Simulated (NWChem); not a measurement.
CHClFNOSi: single-point calculation (part 1 of 2)

System: CHClFNOSi, SMILES O=C=N[SiH](F)Cl.
Method: CCSD(T)/6-31G*, RHF (NWChem 7.3.0).

The geometry comes from this level: PBE0-D4/def2-TZVP.

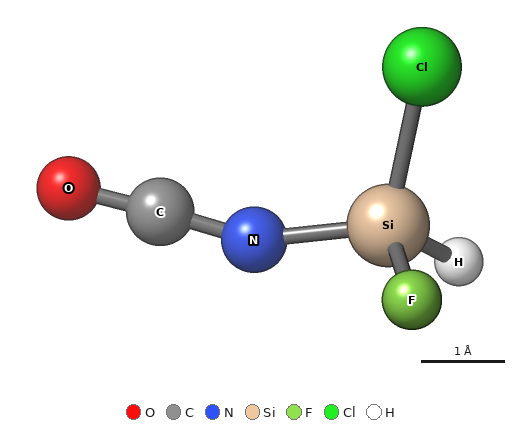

**Figure 1.** The input geometry (ball-and-stick view, seen at a tilt). Bond lengths as drawn: Cl–Si 2.03 Å, C–N 1.20 Å, C–O 1.16 Å, F–Si 1.58 Å, H–Si 1.47 Å and N–Si 1.69 Å.

## Input
```
start geom
memory total 2200 mb
charge 0
geometry units angstrom noautosym nocenter noautoz
   O      0.815200    -2.357500     1.658700
   C      0.512200    -1.559700     0.874600
   N      0.199300    -0.771000     0.028300
   Si    -0.274200     0.722000    -0.596700
   F      0.917700     1.292700    -1.464400
   Cl    -0.652900     2.033600     0.904000
   H     -1.456100     0.571700    -1.450200
end
basis spherical bse
   * library 6-31G*
end
scf
   singlet
   rhf
   thresh 1e-08
   maxiter 80
end
ccsd
   freeze core 14
   maxiter 60
end
task ccsd(t)
```

Hardware: 1 thread of Intel Xeon (Sapphire Rapids), 16 GiB of memory available, shared host.

Launched with:
```bash
nwchem geom.nw > geom.out
```

## What the program printed
```
Northwest Computational Chemistry Package (NWChem) 7.3.0
             --------------------------------------------------------

           Job information
           ---------------

    nwchem branch   = 7.3.0
    use scalapack   = T
    input           = geom.nw
    prefix          = geom.
    data base       = ./geom.db
    status          = startup
    nproc           =        1

           Memory information
           ------------------

    heap     =     72089600 doubles =      550.0 Mbytes
    stack    =     72089597 doubles =      550.0 Mbytes
    global   =    144179200 doubles =     1100.0 Mbytes (distinct from heap & stack)
    total    =    288358397 doubles =     2200.0 Mbytes
    verify   = yes
    hardfail = no

           Directory information
           ---------------------

  0 permanent = .
  0 scratch   = .

                                NWChem Input Module
                                -------------------

 Scaling coordinates for geometry "geometry" by  1.889725989
 (inverse scale =  0.529177249)

                             Geometry "geometry" -> ""
                             -------------------------

 Output coordinates in angstroms (scale by  1.889725989 to convert to a.u.)

  No.       Tag          Charge          X              Y              Z
 ---- ---------------- ---------- -------------- -------------- --------------
    1 O                    8.0000     0.81520000    -2.35750000     1.65870000
    2 C                    6.0000     0.51220000    -1.55970000     0.87460000
    3 N                    7.0000     0.19930000    -0.77100000     0.02830000
    4 Si                  14.0000    -0.27420000     0.72200000    -0.59670000
    5 F                    9.0000     0.91770000     1.29270000    -1.46440000
    6 Cl                  17.0000    -0.65290000     2.03360000     0.90400000
    7 H                    1.0000    -1.45610000     0.57170000    -1.45020000

      Atomic Mass
      -----------

      O                 15.994910
      C                 12.000000
      N                 14.003070
      Si                27.976930
      F                 18.998400
      Cl                34.968850
      H                  1.007825

 Effective nuclear repulsion energy (a.u.)     337.9617860049

            Nuclear Dipole moment (a.u.)
            ----------------------------
        X                 Y               Z
 ---------------- ---------------- ----------------
     5.3951676974    43.9739237543    20.9753915554

            XYZ format geometry
            -------------------
     7
 geometry
 O                     0.81520000    -2.35750000     1.65870000
 C                     0.51220000    -1.55970000     0.87460000
 N                     0.19930000    -0.77100000     0.02830000
 Si                   -0.27420000     0.72200000    -0.59670000
 F                     0.91770000     1.29270000    -1.46440000
 Cl                   -0.65290000     2.03360000     0.90400000
 H                    -1.45610000     0.57170000    -1.45020000

 ==============================================================================
                                internuclear distances
 ------------------------------------------------------------------------------
       center one      |      center two      | atomic units |  angstroms
 ------------------------------------------------------------------------------
    2 C                |   1 O                |     2.19005  |     1.15892
    3 N                |   2 C                |     2.26466  |     1.19841
    4 Si               |   3 N                |     3.18680  |     1.68638
    5 F                |   4 Si               |     2.98746  |     1.58089
    6 Cl               |   4 Si               |     3.83377  |     2.02875
    7 H                |   4 Si               |     2.76955  |     1.46559
 ------------------------------------------------------------------------------
                         number of included internuclear distances:          6
 ==============================================================================

 ==============================================================================
                                 internuclear angles
 ------------------------------------------------------------------------------
        center 1       |       center 2       |       center 3       |  degrees
 ------------------------------------------------------------------------------
    1 O                |   2 C                |   3 N                |   177.57
    2 C                |   3 N                |   4 Si               |   156.59
    3 N                |   4 Si               |   5 F                |   108.14
    3 N                |   4 Si               |   6 Cl               |   110.53
    3 N                |   4 Si               |   7 H                |   110.58
    5 F                |   4 Si               |   6 Cl               |   108.26
    5 F                |   4 Si               |   7 H                |   108.99
    6 Cl               |   4 Si               |   7 H                |   110.28
 ------------------------------------------------------------------------------
                            number of included internuclear angles:          8
 ==============================================================================

 Summary of "ao basis" -> "" (spherical)
 ------------------------------------------------------------------------------
       Tag                 Description            Shells   Functions and Types
 ---------------- ------------------------------  ------  ---------------------
 *                           6-31G*                   on all atoms

                      Basis "ao basis" -> "ao basis" (spherical)
                      -----
  [basis functions not shown]

 Summary of "ao basis" -> "ao basis" (spherical)
 ------------------------------------------------------------------------------
       Tag                 Description            Shells   Functions and Types
 ---------------- ------------------------------  ------  ---------------------
 O                           6-31G*                  6       14   3s2p1d
 C                           6-31G*                  6       14   3s2p1d
 N                           6-31G*                  6       14   3s2p1d
 Si                          6-31G*                  8       18   4s3p1d
 F                           6-31G*                  6       14   3s2p1d
 Cl                          6-31G*                  8       18   4s3p1d
 H                           6-31G*                  2        2   2s

                                 NWChem SCF Module
                                 -----------------

  ao basis        = "ao basis"
  functions       =    94
  atoms           =     7
  closed shells   =    31
  open shells     =     0
  charge          =   0.00
  wavefunction    = RHF
  input vectors   = atomic
  output vectors  = ./geom.movecs
  use symmetry    = F
  symmetry adapt  = F

 Summary of "ao basis" -> "ao basis" (spherical)
 ------------------------------------------------------------------------------
       Tag                 Description            Shells   Functions and Types
 ---------------- ------------------------------  ------  ---------------------
 O                           6-31G*                  6       14   3s2p1d
 C                           6-31G*                  6       14   3s2p1d
 N                           6-31G*                  6       14   3s2p1d
 Si                          6-31G*                  8       18   4s3p1d
 F                           6-31G*                  6       14   3s2p1d
 Cl                          6-31G*                  8       18   4s3p1d
 H                           6-31G*                  2        2   2s

 Forming initial guess at       0.0s

      Superposition of Atomic Density Guess
      -------------------------------------

 Sum of atomic energies:       -1014.84679915

      Non-variational initial energy
      ------------------------------

 Total energy =   -1017.033913
 1-e energy   =   -2075.525079
 2-e energy   =     720.529380
 HOMO         =      -0.388608
 LUMO         =       0.071825

 Starting SCF solution at       0.5s

 ----------------------------------------------
         Quadratically convergent ROHF

 Convergence threshold     :          1.000E-08
 Maximum no. of iterations :           80
 Final Fock-matrix accuracy:          1.000E-10
 ----------------------------------------------

              iter       energy          gnorm     gmax       time
             ----- ------------------- --------- --------- --------
                 1    -1015.6560607086  1.41D+00  2.24D-01      1.5
                 2    -1015.7596850653  3.41D-01  7.57D-02      3.4
                 3    -1015.7698028312  2.90D-02  4.98D-03      5.8
                 4    -1015.7698851314  5.01D-04  1.11D-04      9.6
                 5    -1015.7698851856  1.52D-07  2.19D-08     17.0
                 6    -1015.7698851856  4.45D-10  1.22D-10     22.0

       Final RHF  results
       ------------------

         Total SCF energy =  -1015.769885185645
      One-electron energy =  -2076.507742454411
      Two-electron energy =    722.776071263844
 Nuclear repulsion energy =    337.961786004922

        Time for solution =     21.5s

             Final eigenvalues
             -----------------

              1
    1 -104.8313
    2  -68.8977
    3  -26.3160
    4  -20.6469
    5  -15.6089
    6  -11.4460
    7  -10.5739
    8   -8.0420
    9   -8.0394
   10   -8.0393
   11   -6.2447
   12   -4.3526
   13   -4.3524
   14   -4.3505
   15   -1.6163
   16   -1.4970
   17   -1.2832
   18   -1.1273
   19   -0.8673
   20   -0.7600
   21   -0.7373
   22   -0.7000
   23   -0.6937
   24   -0.6731
   25   -0.6689
   26   -0.6156
   27   -0.5566
   28   -0.5068
   29   -0.4880
   30   -0.4759
   31   -0.4691
   32    0.1350
   33    0.1502
   34    0.1854
   35    0.2083
   36    0.2229
   37    0.2657
   38    0.2879
   39    0.3378
   40    0.3820
   41    0.4434

                       ROHF Final Molecular Orbital Analysis
                       -------------------------------------

 Vector   16  Occ=2.000000D+00  E=-1.496988D+00
              MO Center=  7.2D-01, -2.1D+00,  1.4D+00, r^2= 5.0D-01
   Bfn.  Coefficient  Atom+Function         Bfn.  Coefficient  Atom+Function
  ----- ------------  ---------------      ----- ------------  ---------------
     2      0.423649  1 O  s                  6      0.396678  1 O  s
    16      0.238390  2 C  s                  1     -0.196446  1 O  s

 Vector   17  Occ=2.000000D+00  E=-1.283198D+00
              MO Center=  2.9D-01, -9.8D-01,  3.2D-01, r^2= 7.6D-01
   Bfn.  Coefficient  Atom+Function         Bfn.  Coefficient  Atom+Function
  ----- ------------  ---------------      ----- ------------  ---------------
    34      0.377082  3 N  s                 30      0.373810  3 N  s
    16      0.194819  2 C  s                 29     -0.189628  3 N  s
    19     -0.186587  2 C  pz                18      0.184555  2 C  py

 Vector   18  Occ=2.000000D+00  E=-1.127340D+00
              MO Center= -6.0D-01,  1.9D+00,  7.4D-01, r^2= 1.0D+00
   Bfn.  Coefficient  Atom+Function         Bfn.  Coefficient  Atom+Function
  ----- ------------  ---------------      ----- ------------  ---------------
    80      0.693398  6 Cl s                 76     -0.356170  6 Cl s
    84      0.331291  6 Cl s

 Vector   19  Occ=2.000000D+00  E=-8.673109D-01
              MO Center=  1.4D-01, -1.7D-01, -1.9D-01, r^2= 2.3D+00
   Bfn.  Coefficient  Atom+Function         Bfn.  Coefficient  Atom+Function
  ----- ------------  ---------------      ----- ------------  ---------------
    48      0.354184  4 Si s                 32      0.290022  3 N  py
    34      0.235362  3 N  s                 16     -0.211552  2 C  s
    33     -0.204029  3 N  pz                44     -0.173264  4 Si s
    50     -0.152055  4 Si py

 Vector   20  Occ=2.000000D+00  E=-7.599921D-01
              MO Center=  7.4D-01, -4.7D-01,  1.1D-01, r^2= 6.4D+00
   Bfn.  Coefficient  Atom+Function         Bfn.  Coefficient  Atom+Function
  ----- ------------  ---------------      ----- ------------  ---------------
    63      0.336589  5 F  px                 6      0.253940  1 O  s
     5      0.233890  1 O  pz                 4     -0.231220  1 O  py
    67      0.221825  5 F  px                65     -0.193109  5 F  pz
     2      0.178992  1 O  s                 16     -0.178105  2 C  s
    48     -0.174362  4 Si s

 Vector   21  Occ=2.000000D+00  E=-7.372522D-01
              MO Center=  7.3D-01, -8.5D-01,  3.7D-01, r^2= 5.6D+00
   Bfn.  Coefficient  Atom+Function         Bfn.  Coefficient  Atom+Function
  ----- ------------  ---------------      ----- ------------  ---------------
    63      0.314145  5 F  px                 4      0.276080  1 O  py
     6     -0.263035  1 O  s                  5     -0.233108  1 O  pz
    19      0.214532  2 C  pz                67      0.208184  5 F  px
    18     -0.169869  2 C  py                50     -0.169585  4 Si py
    32      0.168015  3 N  py                 2     -0.165732  1 O  s

 Vector   22  Occ=2.000000D+00  E=-7.000096D-01
              MO Center=  6.0D-01,  8.3D-01, -1.1D+00, r^2= 2.5D+00
   Bfn.  Coefficient  Atom+Function         Bfn.  Coefficient  Atom+Function
  ----- ------------  ---------------      ----- ------------  ---------------
    65      0.475025  5 F  pz                69      0.336314  5 F  pz
    63      0.246747  5 F  px                67      0.182902  5 F  px
    49      0.170305  4 Si px

 Vector   23  Occ=2.000000D+00  E=-6.937049D-01
              MO Center=  6.8D-01,  8.2D-01, -8.5D-01, r^2= 3.1D+00
   Bfn.  Coefficient  Atom+Function         Bfn.  Coefficient  Atom+Function
  ----- ------------  ---------------      ----- ------------  ---------------
    64      0.519347  5 F  py                68      0.374923  5 F  py
    65      0.159205  5 F  pz

 Vector   24  Occ=2.000000D+00  E=-6.730824D-01
              MO Center=  6.2D-01, -1.5D+00,  8.3D-01, r^2= 2.8D+00
   Bfn.  Coefficient  Atom+Function         Bfn.  Coefficient  Atom+Function
  ----- ------------  ---------------      ----- ------------  ---------------
     4      0.279746  1 O  py                18      0.266685  2 C  py
     5      0.264582  1 O  pz                 8      0.180014  1 O  py
    19      0.174582  2 C  pz                33      0.172542  3 N  pz
    65     -0.167699  5 F  pz                 9      0.166250  1 O  pz
```

Cost: the NWChem run behind this (7 atoms in its input) took 3 min of wall time on one thread of Intel Xeon Platinum 8488C (Sapphire Rapids). The machine was shared with other jobs.
